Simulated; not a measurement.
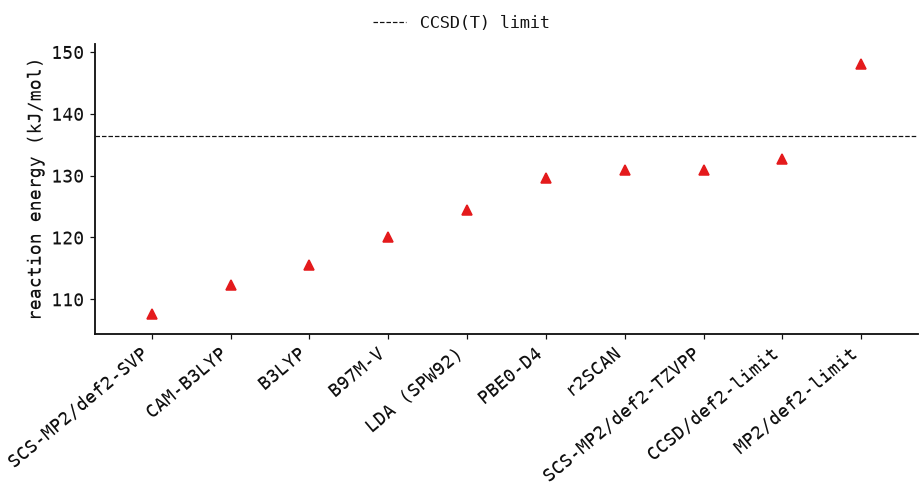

Electronic reaction energy of C₂H₇AlSi ([AlH2][CH]1C[SiH2]1) + H₂O (O) → C₂H₆OSi (OC1C[SiH2]1) + AlH₃ ([AlH3]) (SMILES in brackets) at several levels (functionals in def2-TZVPP unless a basis is named), isolated molecules at PBE0-D4 triple-zeta geometries, minima by their frequencies, no zero-point or thermal terms. The line is frozen-core CCSD(T) at the basis limit (MP2 extrapolated from triple and quadruple zeta, plus CCSD(T) less MP2 in a smaller set). No dispersion term is added to CAM-B3LYP, B3LYP and r2SCAN. The distance of SCS-MP2/def2-SVP and SCS-MP2/def2-TZVPP to the limit includes basis error. The limit lies 5.5 kJ/mol from CCSD(T)/def2-TZVPP, so the line itself is uncertain by a part of that.

> Which level comes closest to the line (CCSD(T) limit), and which misses most?

Closest CCSD/def2-limit (132.7 kJ/mol), against 136.5 kJ/mol; farthest SCS-MP2/def2-SVP (107.6 kJ/mol).

> Give the values.

```tsv
level	kJ/mol	less CCSD(T) limit
SCS-MP2/def2-SVP	107.6	−28.9
CAM-B3LYP	112.4	−24.1
B3LYP	115.5	−20.9
B97M-V	120.1	−16.4
LDA (SPW92)	124.4	−12.0
PBE0-D4	129.6	−6.8
r2SCAN	130.9	−5.6
SCS-MP2/def2-TZVPP	130.9	−5.5
CCSD/def2-limit	132.7	−3.7
MP2/def2-limit	148.0	11.6
CCSD(T) limit	136.5	0.0
```
